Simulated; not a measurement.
## Electronic structure of C$_{3}$H$_{4}$N$_{2}$ (SMILES c1c[nH]cn1) in real space

```tsv
atom	x (Å)	y (Å)	z (Å)
C	0.0112	1.1339	-0.4683
C	0.7182	-0.0096	-0.7061
N	0.2132	-0.9294	0.1727
C	-0.7581	-0.3129	0.8892
N	-0.9053	0.9337	0.5269
H	0.1126	2.0891	-0.9594
H	1.5092	-0.2463	-1.3978
H	0.5092	-1.8845	0.2677
H	-1.3217	-0.8202	1.6580
```

Geometry: PBE0-D4/def2-TZVP.

All numbers below come from RKS PBE0-D4/def2-TZVPP.

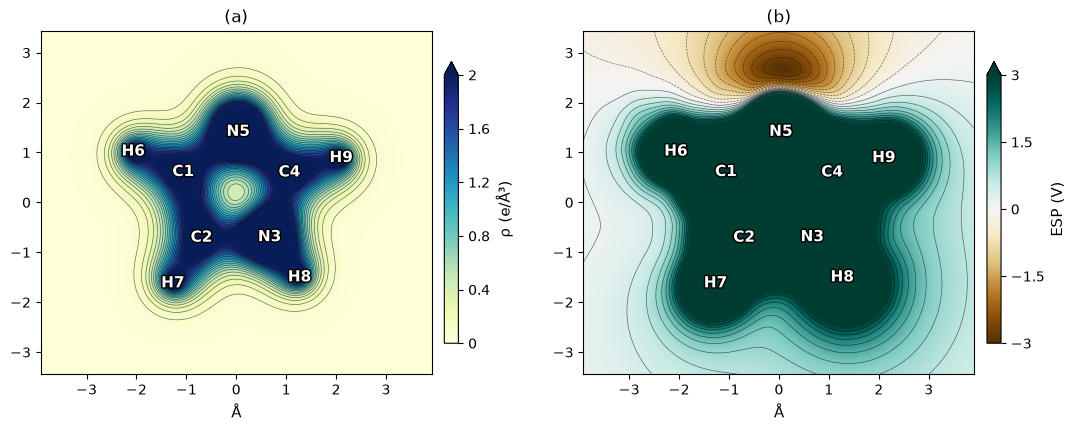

Figure 1. (a) electron density; (b) electrostatic potential on the molecular plane.

What do the fields say about this system?

The plane passes through C, N and H nuclei. C–N (1.31 Å): the density is about 2.7 e/Å³ at the midpoint. C–C (1.37 Å): ρ is about 2.3 e/Å³ halfway. N–H (1.00 Å): ρ at the midpoint is about 3 e/Å³. C–N (1.36 Å): ρ is about 2.4 e/Å³ halfway. C–H (1.08 Å): ρ at the midpoint is about 2.1 e/Å³. In this plane, outside the dense part of the molecule, the potential is most negative (−3.0 V) near N5.

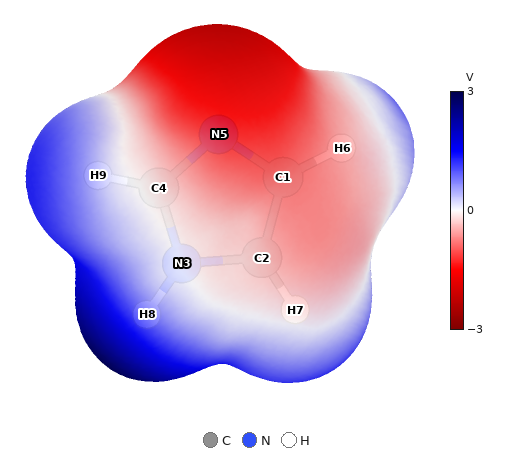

Figure 2. The electrostatic potential painted on the density surface at 0.002 e/bohr³, seen at a tilt; the colour scale runs from red (negative) to blue (positive).

Describe the electrostatic potential map.

The most negative region (about −2.1 V) lies over N5, the most positive (about +2.8 V) over H8. N5 is a likely acceptor of a hydrogen bond.

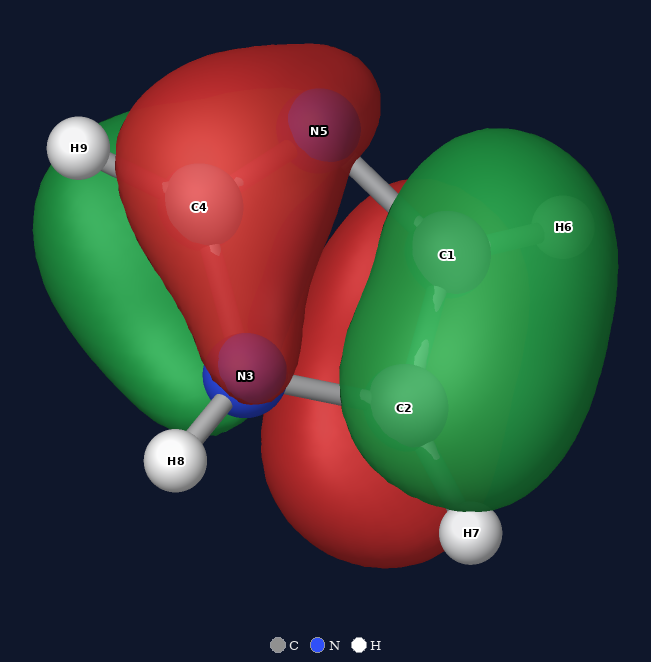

Figure 3. The HOMO at ±0.1 Å⁻³ᐟ² (green and red are the two phases), seen at a tilt.

Where does this orbital lie, and at what energy?

Its weight (Hirshfeld) is mainly on C2 (about 30 %), C1 (about 25 %), C4 (about 25 %), N5 (about 5 %) and N3 (about 5 %); it changes sign across the molecular plane (π type); π-bonding across C1–C2. Its energy is −6.70 eV.

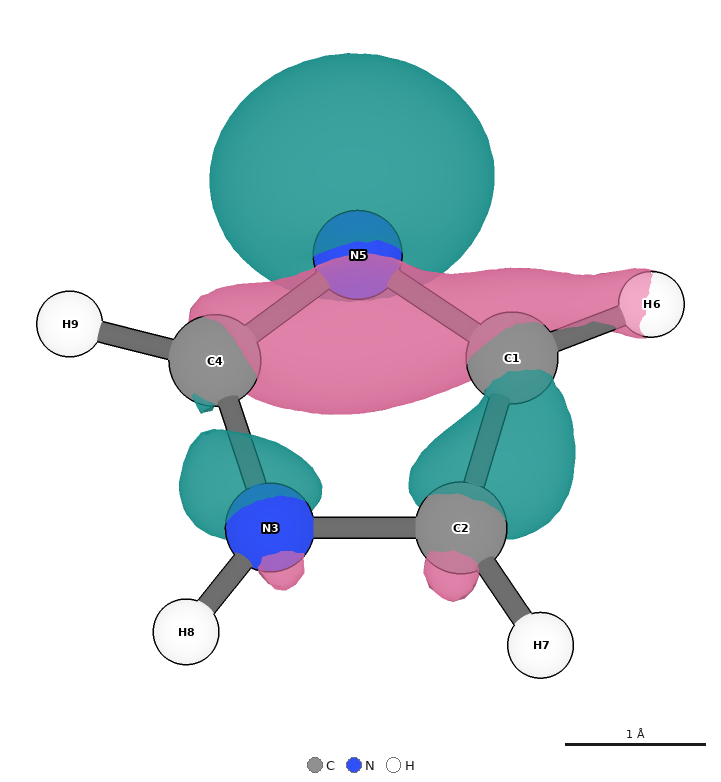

Figure 4. The HOMO−1 at ±0.15 Å⁻³ᐟ² (teal and pink are the two phases), seen at a tilt.

Where does this orbital lie, and at what energy?

Its weight (Hirshfeld) is mainly on N5 (about 70 %), C1 (about 10 %) and C4 (about 10 %); it is symmetric in the molecular plane (an in-plane orbital: σ, lone-pair or in-plane π type); largely a lone pair of N5. Its energy is −7.77 eV.

A run of the PBE0-D4/def2-TZVPP single point behind this (9 atoms in its input) took 1.8 s on 4 threads of Intel Xeon Platinum 8259CL. Launch command: `dft run in.yaml --threads 4 --pin off --events-out ev --progress --plain --max-ram 10444MiB`. The host was shared with other jobs. The program was a development build.
